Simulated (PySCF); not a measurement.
# C5H3NO: runs on many settings, part 2 of 2

PySCF 2.14.0. Atoms count from 0. The steps go on from the part before.

## Step 5: Shielding tensors: OLYP/6-31G-J in chloroform

What the job is given:

```
{"job": {"kind": "nmr", "xc": "OLYP", "basis": "6-31G-J", "solvent": "chloroform", "pop": false}, "charge": 0, "multiplicity": 1}
C      3.534804     0.400779    -0.068564
C      2.330262     0.385826    -0.097345
C      0.974035     0.360854    -0.128845
C     -0.233801     0.287640    -0.163474
C     -1.674842     0.337964    -0.187138
N     -2.248131    -0.884641    -0.330378
O     -2.303188     1.367538    -0.087443
H      4.583020     0.419552    -0.042287
H     -1.701226    -1.722777    -0.411959
H     -3.252051    -0.948080    -0.357936
```

With the program's defaults for keys left out, this is: GIAO OLYP/6-31G-J NMR shielding, non-relativistic, IEF-PCM chloroform.

Standard output:

```text
coarse grid: 9440 points
cycle   1  E = -321.9929046989  dE =  1.279e+00  |g| = 9.228e-01  |ddm| = 5.668e+00
cycle   2  E = -320.4039186414  dE =  1.589e+00  |g| = 2.618e+00  |ddm| = 1.143e+01
cycle   3  E = -322.1023473100  dE = -1.698e+00  |g| = 5.150e-01  |ddm| = 9.148e+00
cycle   4  E = -322.1580163114  dE = -5.567e-02  |g| = 2.307e-01  |ddm| = 1.069e+00
cycle   5  E = -322.1631449567  dE = -5.129e-03  |g| = 1.688e-01  |ddm| = 4.685e-01
cycle   6  E = -322.1692493094  dE = -6.104e-03  |g| = 7.198e-02  |ddm| = 2.544e-01
cycle   7  E = -322.1706620620  dE = -1.413e-03  |g| = 1.132e-02  |ddm| = 9.471e-02
cycle   8  E = -322.1706796800  dE = -1.762e-05  |g| = 7.104e-03  |ddm| = 3.148e-02
cycle   9  E = -322.1706908208  dE = -1.114e-05  |g| = 2.964e-03  |ddm| = 1.277e-02
cycle  10  E = -322.1706930949  dE = -2.274e-06  |g| = 3.854e-04  |ddm| = 4.542e-03
final grid: 94360 points
cycle  11  E = -322.0842567654  dE = -1.428e-04  |g| = 2.310e-02  |ddm| = 1.144e-01
cycle  12  E = -322.0834206240  dE =  8.361e-04  |g| = 6.736e-02  |ddm| = 2.660e-01
cycle  13  E = -322.0843520914  dE = -9.315e-04  |g| = 4.313e-03  |ddm| = 2.182e-01
cycle  14  E = -322.0843558842  dE = -3.793e-06  |g| = 1.904e-03  |ddm| = 1.169e-02
cycle  15  E = -322.0843566440  dE = -7.599e-07  |g| = 6.296e-04  |ddm| = 3.438e-03
cycle  16  E = -322.0843567033  dE = -5.931e-08  |g| = 4.092e-04  |ddm| = 1.079e-03
cycle  17  E = -322.0843567486  dE = -4.526e-08  |g| = 5.295e-05  |ddm| = 6.582e-04
cycle  18  E = -322.0843567493  dE = -6.852e-10  |g| = 2.010e-05  |ddm| = 1.478e-04
converged SCF energy = -322.0843567493

GIAO shielding tensors (ppm)
atom      isotropic    diamagn.    paramagn.     s11        s22        s33       span
  0 C      118.048     298.925    -180.876     44.668     51.280    258.196    213.528
  1 C      123.765     239.119    -115.354     41.196     41.471    288.628    247.432
  2 C      120.852     266.601    -145.749     55.326     60.728    246.502    191.176
  3 C      125.287     311.468    -186.181     32.932     44.837    298.093    265.161
  4 C       45.617     233.378    -187.762    -41.454     75.862    102.441    143.895
  5 N      135.456     324.068    -188.611     24.632    158.435    223.302    198.670
  6 O      -73.768     390.116    -463.884   -360.036   -187.887    326.618    686.653
  7 H       31.047      31.413      -0.366     26.501     26.511     40.129     13.628
  8 H       27.470      29.890      -2.421     23.486     26.054     32.870      9.384
  9 H       28.294      28.692      -0.398     23.480     24.916     36.485     13.006
```

Run time: 6 s. Hardware: 1 thread of Arm Neoverse V1, shared host; peak memory 0.44 GiB.

In short: σ C4 45.6, C0 118.0, C2 120.9, C1 123.8, H8 27.47, H9 28.29 ppm.

## Step 6: Nuclear shieldings: OPBE/IGLO-II

Settings changed since step 5:

```diff
@@ -1,2 +1,2 @@
-{"job": {"kind": "nmr", "xc": "OLYP", "basis": "6-31G-J", "solvent": "chloroform", "pop": false}, "charge": 0, "multiplicity": 1}
+{"job": {"kind": "nmr", "xc": "OPBE", "basis": "IGLO-II", "pop": false}, "charge": 0, "multiplicity": 1}
 C      3.534804     0.400779    -0.068564
```

With the program's defaults for keys left out, this is: GIAO OPBE/IGLO-II NMR shielding, non-relativistic, gas phase.

Standard output:

```text
coarse grid: 9440 points
cycle   1  E = -321.9680968750  dE =  1.251e+00  |g| = 9.387e-01  |ddm| = 3.115e+00
cycle   2  E = -319.7296179792  dE =  2.238e+00  |g| = 2.911e+00  |ddm| = 3.496e+00
cycle   3  E = -322.0214645813  dE = -2.292e+00  |g| = 6.569e-01  |ddm| = 3.237e+00
cycle   4  E = -322.0995901054  dE = -7.813e-02  |g| = 4.267e-01  |ddm| = 7.107e-01
cycle   5  E = -322.1214987299  dE = -2.191e-02  |g| = 3.205e-01  |ddm| = 4.312e-01
cycle   6  E = -322.1475437740  dE = -2.605e-02  |g| = 8.694e-02  |ddm| = 2.256e-01
cycle   7  E = -322.1493173498  dE = -1.774e-03  |g| = 3.730e-02  |ddm| = 6.516e-02
cycle   8  E = -322.1495772007  dE = -2.599e-04  |g| = 1.889e-02  |ddm| = 2.673e-02
cycle   9  E = -322.1496645182  dE = -8.732e-05  |g| = 4.002e-03  |ddm| = 1.283e-02
cycle  10  E = -322.1496679826  dE = -3.464e-06  |g| = 1.483e-03  |ddm| = 3.839e-03
final grid: 94360 points
cycle  11  E = -322.1263385203  dE = -2.782e-04  |g| = 2.653e-02  |ddm| = 4.091e-02
cycle  12  E = -322.1251041676  dE =  1.234e-03  |g| = 8.192e-02  |ddm| = 7.095e-02
cycle  13  E = -322.1264552105  dE = -1.351e-03  |g| = 5.489e-03  |ddm| = 5.955e-02
cycle  14  E = -322.1264615212  dE = -6.311e-06  |g| = 2.615e-03  |ddm| = 5.043e-03
cycle  15  E = -322.1264626273  dE = -1.106e-06  |g| = 1.255e-03  |ddm| = 1.999e-03
cycle  16  E = -322.1264630554  dE = -4.281e-07  |g| = 2.994e-04  |ddm| = 9.192e-04
cycle  17  E = -322.1264630715  dE = -1.612e-08  |g| = 1.984e-04  |ddm| = 2.838e-04
cycle  18  E = -322.1264630810  dE = -9.504e-09  |g| = 5.468e-05  |ddm| = 1.265e-04
cycle  19  E = -322.1264630818  dE = -7.248e-10  |g| = 1.212e-05  |ddm| = 4.015e-05
converged SCF energy = -322.1264630818

GIAO shielding tensors (ppm)
atom      isotropic    diamagn.    paramagn.     s11        s22        s33       span
  0 C      117.061     262.851    -145.790     43.572     50.441    257.171    213.599
  1 C      121.318     265.639    -144.321     38.001     38.284    287.669    249.668
  2 C      119.522     265.540    -146.017     53.775     59.372    245.419    191.644
  3 C      123.310     266.148    -142.839     28.005     44.426    297.498    269.493
  4 C       49.776     250.421    -200.646    -35.123     86.240     98.210    133.333
  5 N      149.260     317.851    -168.591     49.893    159.213    238.675    188.782
  6 O      -81.467     395.476    -476.943   -361.544   -196.617    313.759    675.303
  7 H       30.725      31.537      -0.813     25.909     25.974     40.291     14.383
  8 H       27.055      31.410      -4.355     23.114     25.959     32.091      8.977
  9 H       27.647      29.881      -2.235     23.437     24.381     35.121     11.684
```

It took 19 s on 1 thread of Arm Neoverse V1, shared host; peak memory 0.55 GiB.

This run: δ C4 140.3, C0 73.0, C2 70.5, C1 68.7, H8 4.94, H9 4.35 ppm.

## Step 7: Side by side: NMR shifts

Isotropic shieldings (ppm) of some atoms, chosen among heavy atoms and hydrogens apart, with basis size and wall time:

```csv
run,C4,C0,C2,H9,H7,N5,O6,functions,time
PBE0/pcSseg-1,33.5,106.8,109.3,27.02,30.03,144.1,-110.7,134,14 s
OLYP/6-31G-J in chloroform,45.6,118.0,120.9,28.29,31.05,135.5,-73.8,96,6 s
OPBE/IGLO-II,49.8,117.1,119.5,27.65,30.72,149.3,-81.5,172,19 s
```

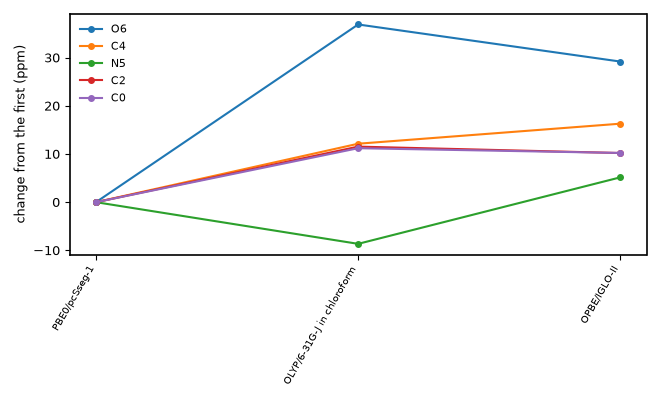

How five of the tabulated atoms move from run to run.

## Step 8: Summary of results

This closing draws on all 2 parts.

| quantity | value |
| --- | --- |
| 13C shifts against TMS (PBE0/pcSseg-1) | 153.4, 80.1, 77.6, 73.0, 70.7 ppm |
| 1H shifts against TMS (PBE0/pcSseg-1) | 5.21, 4.70, 1.68 ppm |
| 15N shifts against NH3 (PBE0/pcSseg-1) | 123.6 ppm |
| 17O shifts against H2O (PBE0/pcSseg-1) | 446.7 ppm |
| surface potential, least and greatest | -1.89 V and 2.20 V |
| lowest singlet (PBE0/def2-SVPD) | 4.07 eV (305 nm), f = 0.000 |
| brightest single state of those computed | state 5, 5.65 eV, f = 0.069 |
| lowest triplet | 3.50 eV |
| range of the shielding of O6 | -110.7 to -73.8 ppm |
| property runs in this session | 5, of which 1 failed and 0 gave unsound results |

What this shows: Single values in the summary come from the first run of each kind that ended normally (PBE0/pcSseg-1; PBE0/def2-SVPD), which need not be the best level. At PBE0/pcSseg-1: The widest tensor belongs to O6: span 735 ppm, with a paramagnetic part of -511 ppm. By nearest atom (PBE0/pcSseg-1), the HOMO sits on O6 34 %; C0, C3 about 19 % each and the LUMO on C0, C2, C3 about 19 % each; C4 13 %. The lowest singlet, at 4.07 eV, is HOMO→LUMO 0.97 and is dark; of the 6 states computed, the strongest absorption comes from state 5 at 5.65 eV. The lowest triplet lies 0.58 eV below the lowest singlet (triplets in Tamm-Dancoff, singlets in full TDDFT). Across the 3 runs the shielding of O6 moves most, between -110.7 (PBE0/pcSseg-1) and -73.8 ppm (OLYP/6-31G-J in chloroform).
